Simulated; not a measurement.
# Calculations on CH6BCl

**1. Relaxation**

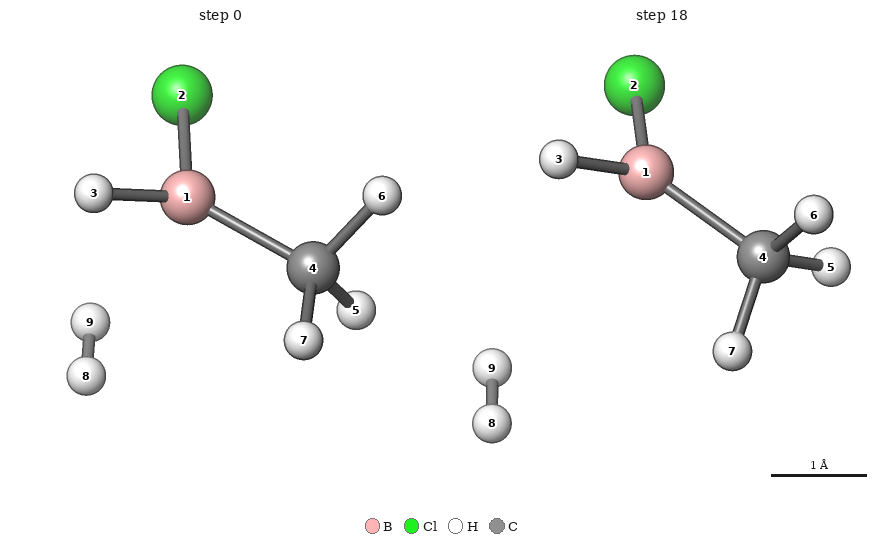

The structure of CH6BCl before (left) and after (right) a relaxation, at one scale.

The picture is a ball-and-stick view, seen at a tilt.

The run was meant to prepare an end point of a later path (reaction) calculation, from a guessed geometry; whether the relaxed structure still is that end point isn't judged here.

Method: RKS PBE0-D4/cc-pVDZ.

Input file:
```yaml
crystal:
  periodic: [false, false, false]
  atoms:
    - { symbol: B, position_ang: [-0.09356, 0.213004, 0.138831] }
    - { symbol: Cl, position_ang: [-0.253789, 0.52452, 1.933504] }
    - { symbol: H, position_ang: [1.034223, 0.254884, -0.279177] }
    - { symbol: C, position_ang: [-1.386946, 0.071981, -0.707294] }
    - { symbol: H, position_ang: [-2.140905, -0.557447, -0.20172] }
    - { symbol: H, position_ang: [-1.843563, 1.080703, -0.782167] }
    - { symbol: H, position_ang: [-1.21145, -0.29795, -1.729227] }
    - { symbol: H, position_ang: [0.301135, -2.139316, 0.340329] }
    - { symbol: H, position_ang: [0.238055, -1.820979, 0.982522] }
basis:
  gaussian: { orbitals: cc-pVDZ }
hamiltonian:
  xc: pbe0
  dispersion: d4
relax:
  f_tol: 0.03
  max_steps: 50
```

Run as
```bash
dft run input.yaml --threads 1 --pin off --max-ram 2048MiB --backend cpu --events-out ev --progress --plain --runs-dir out
```

Q: What changed between the two?

A: The energy falls by 16.7 kJ/mol in 16 accepted moves (18 points after the start). The largest force component goes from 1.6 to 0.014 eV/Å. The line search rejected the trial steps at points 11, 17 of the run, counted from 0. The forces were under the threshold at step 15 (counted from 0), but the run went on from there. The atom that moves furthest after the best rigid fit is H9 (0.64 Å). By element the largest moves are H 0.64 Å, B 0.32 Å, Cl 0.16 Å, C 0.15 Å. Some distances before and after: B1–Cl2 1.829 → 1.765 Å, H8–H9 0.720 → 0.762 Å, C4–H5 1.105 → 1.099 Å. Bond angles that change, for instance: B1–C4–H7 113.8° → 110.1°, H3–B1–C4 126.5° → 123.0°, B1–C4–H5 111.8° → 115.0°. Among other motions, groups turn about B1–C4 by about 35°.

Limits of the set-up: the start holds two separate molecules, 2.2 Å apart at their closest, whose relative position is a soft coordinate.

**2. Relaxation**

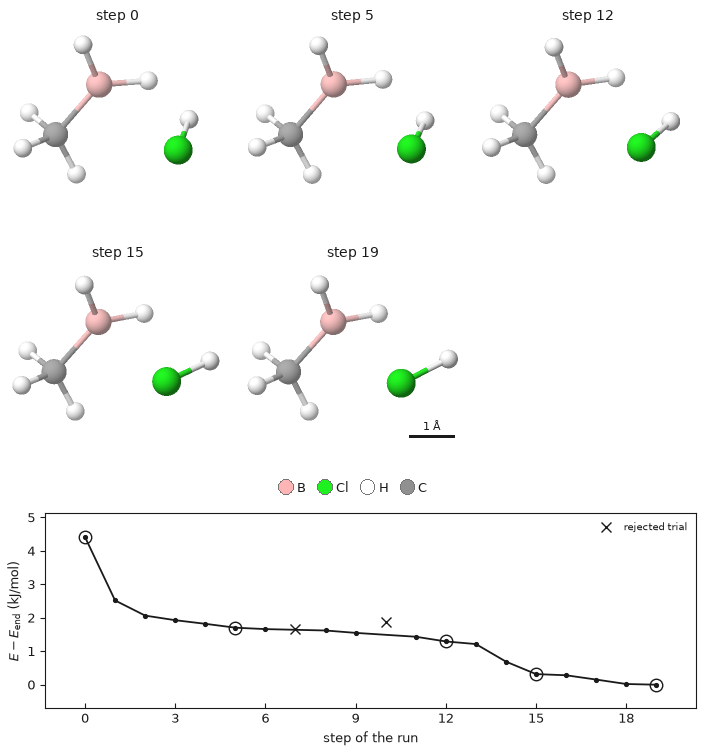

Frames of a relaxation of CH₆BCl, marked on the history of the run. The picture is a ball-and-stick view, seen at a tilt.

The run was meant to prepare an end point of a later path (reaction) calculation, from a guessed geometry; whether the relaxed structure still is that end point isn't judged here.

Theory: RKS PBE0-D4/cc-pVDZ. (no spin polarisation; force threshold 0.03 eV/Å; at most 50 steps)

What happens along the run?

Answer. The atom that moves furthest after the best rigid fit is an H atom (0.69 Å). Largest moves by element: H 0.69 Å, Cl 0.35 Å, C 0.05 Å, B 0.04 Å. Some distances before and after: B–Cl 3.061 → 2.758 Å, Cl–H 1.338 → 1.293 Å, B–H 1.202 → 1.214 Å, B–C 1.553 → 1.560 Å. The energy falls by 4.41 kJ/mol in 17 accepted moves (19 points after the start). The largest force component goes from 0.77 to 0.011 eV/Å. The line search rejected the trial steps at points 7, 10 of the run, counted from 0. From step 0 to 5: Cl and H atoms move most (0.06 Å), energy −2.71 kJ/mol. From step 5 to 12: an H atom moves most (0.26 Å), energy −0.41 kJ/mol. From step 12 to 15: an H atom moves most (0.26 Å), energy −0.98 kJ/mol. From step 15 to 19: an H atom moves most (0.18 Å), energy −0.32 kJ/mol.

**3. Path**

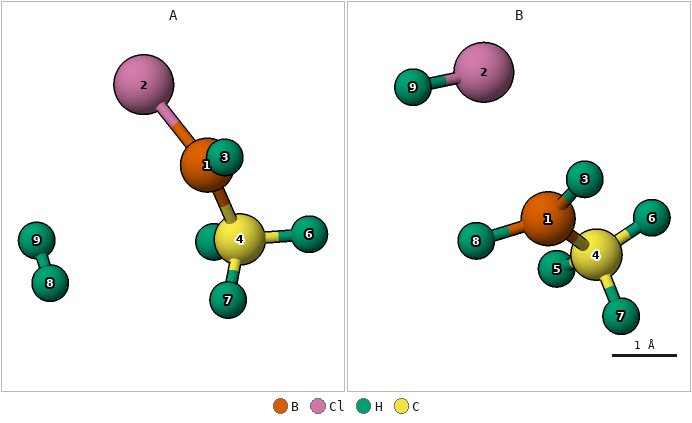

The two relaxed end points of a path for CH₆BCl, made up at the start of CH4BCl and H2. A ball-and-stick model, seen at a tilt.

All numbers below come from RKS PBE0-D4/cc-pVDZ.

Run with 7 movable images; climbing image; force threshold 0.05 eV/Å; iteration limit 60.

Start:
```xyz
9

B    -0.2153    0.4932    0.2241
Cl   -0.3391    0.6426    1.9785
H     0.8871    0.6576   -0.2355
C    -1.4613    0.1995   -0.6527
H    -2.3798   -0.0264   -0.0938
H    -1.6446    1.0862   -1.2894
H    -1.2442   -0.6202   -1.3595
H     0.5344   -2.7067    0.2142
H     0.5061   -2.3964    0.9098
```

End:
```xyz
9

B    -0.0272   -0.4523   -0.4527
Cl   -0.0778   -0.2048    2.2941
H     0.9494    0.2596   -0.5261
C    -1.4458    0.0919   -0.8050
H    -2.2808   -0.4846   -0.3798
H    -1.5929    1.1651   -0.6131
H    -1.5161   -0.0361   -1.9067
H     0.1521   -1.6437   -0.3059
H     0.4822   -1.3658    2.3908
```

Q: Predict the minimum-energy path and its barrier.

A: Forward barrier 1.02 eV, backward barrier 0.21 eV, with image 5 at the top; the reaction energy is +0.81 eV. Breaking: B1–Cl2 (1.77 → 2.20 at the top → 2.76 Å), H8–H9 (0.76 → 1.14 at the top → 2.73 Å). Forming: B1–H8 (3.29 → 1.29 at the top → 1.21 Å), Cl2–H9 (3.33 → 1.48 at the top → 1.29 Å). The band is converged. At the top, the vibrational analysis gives one imaginary mode (571i cm⁻¹), as a transition state must have.

Energies of the converged images:

```
image  path (Å)  E (eV)
    0      0.00   0.000
    1      0.56   0.005
    2      1.12   0.043
    3      1.68   0.194
    4      2.24   0.514
    5      2.80   1.024
    6      3.35   0.860
    7      3.90   0.823
    8      4.46   0.809
```

The geometry at the top of the path:

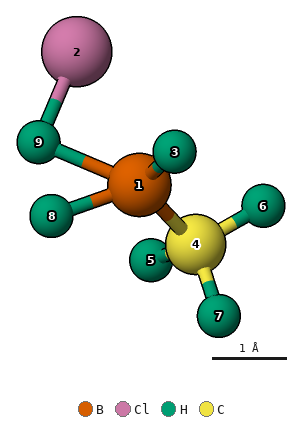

Limits of the set-up: the start holds two separate molecules, 3.1 Å apart at their closest, whose relative position is a soft coordinate.

Wall-clock times: PBE0-D4/cc-pVDZ relaxation (2 runs, 9 atoms), 55 to 57 s each; PBE0-D4/cc-pVDZ vibrational analysis, 1.7 min; PBE0-D4/cc-pVDZ path search (9 atoms), 4 min. They ran on one thread of Arm Neoverse V1. The times give a sense of scale, and aren't a controlled comparison. The hosts were shared with other jobs. The program was a development build.
